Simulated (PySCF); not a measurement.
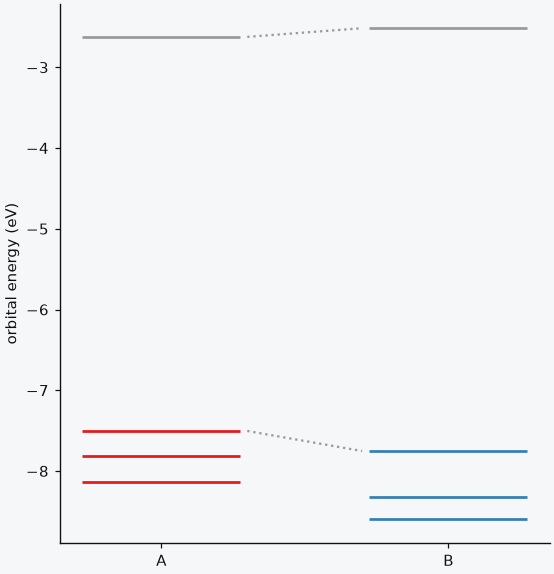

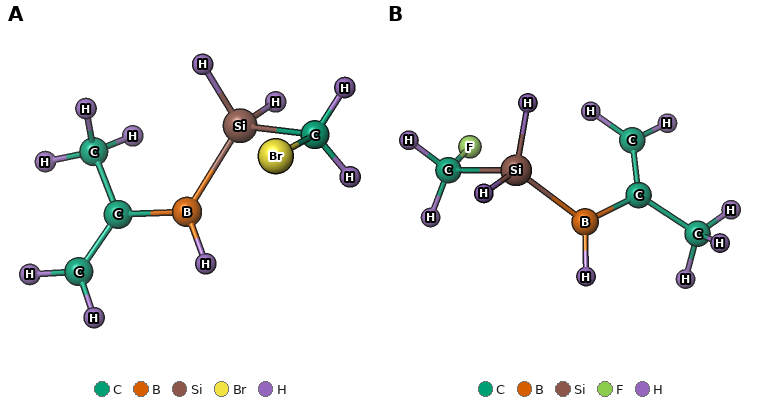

Related molecules: A is C₄H₁₀BBrSi, SMILES C=C(C)B[SiH2]CBr; B is C₄H₁₀BFSi, SMILES C=C(C)B[SiH2]CF. Frontier orbital energies, PBE0/def2-SVPD in PySCF 2.14.0, at a GFN2-xTB geometry (no frequency check); drawn are at most three filled levels and, in grey, the LUMO with any level within 0.03 eV of it; dotted lines join the HOMOs and the LUMOs.

### What does the change do to the frontier levels?

From A to B the HOMO falls by 0.25 eV and the LUMO rises by 0.11 eV, so the separation goes from 4.88 to 5.24 eV.

Caveats, for all or some of the runs: one conformer of a flexible molecule; spin-orbit coupling is left out, and with Br it can shift these levels and split any degenerate set; the tight-binding geometry is rougher than a DFT one and adds to the error.

Run times: of two timed runs behind this (TDDFT PBE0/def2-SVPD; inputs of 17 atoms), the shorter needed 75 s of wall time and the longer 97 s, on one thread of Arm Neoverse N1. The hosts were shared, so the times are rough.
